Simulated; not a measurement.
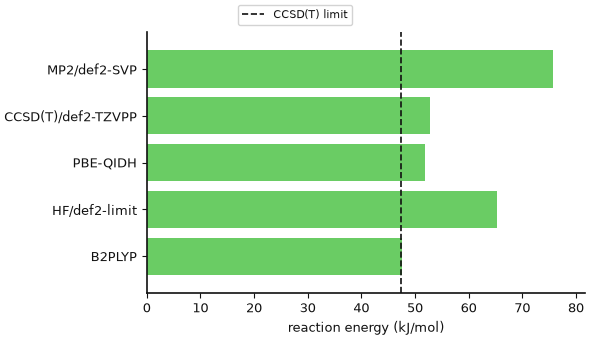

Electronic reaction energy of C₂H₄F₂O (COC(F)F) + HBr (Br) → CHBrF₂ (FC(F)Br) + CH₄O (CO) (SMILES in brackets) at several levels (functionals in def2-TZVPP unless a basis is named), isolated molecules at PBE0-D4 triple-zeta geometries, minima by their frequencies, no zero-point or thermal terms. The line is frozen-core CCSD(T) at the basis limit (MP2 extrapolated from triple and quadruple zeta, plus CCSD(T) less MP2 in a smaller set). PBE-QIDH and B2PLYP hold a correlation term that converges slowly with the basis, so part of the distance to the limit is basis error. No dispersion term is added to PBE-QIDH and B2PLYP. The distance of MP2/def2-SVP and CCSD(T)/def2-TZVPP to the limit includes basis error. The limit lies 5.4 kJ/mol from CCSD(T)/def2-TZVPP, so the line itself is uncertain by a part of that.

Question: Which level comes closest to the line (CCSD(T) limit), and which misses most?

Answer: Closest B2PLYP (47.6 kJ/mol), against 47.4 kJ/mol; farthest MP2/def2-SVP (75.7 kJ/mol).

Question: Give the values.

Answer:
```csv
level,kJ/mol,less CCSD(T) limit
MP2/def2-SVP,75.7,28.3
CCSD(T)/def2-TZVPP,52.8,5.4
PBE-QIDH,51.8,4.4
HF/def2-limit,65.2,17.9
B2PLYP,47.6,0.2
CCSD(T) limit,47.4,0.0
```

Caveats: no scalar relativity up to krypton; outer-core shells are correlated without core-valence functions, which makes the correlated values less sure; one conformer of each flexible molecule.
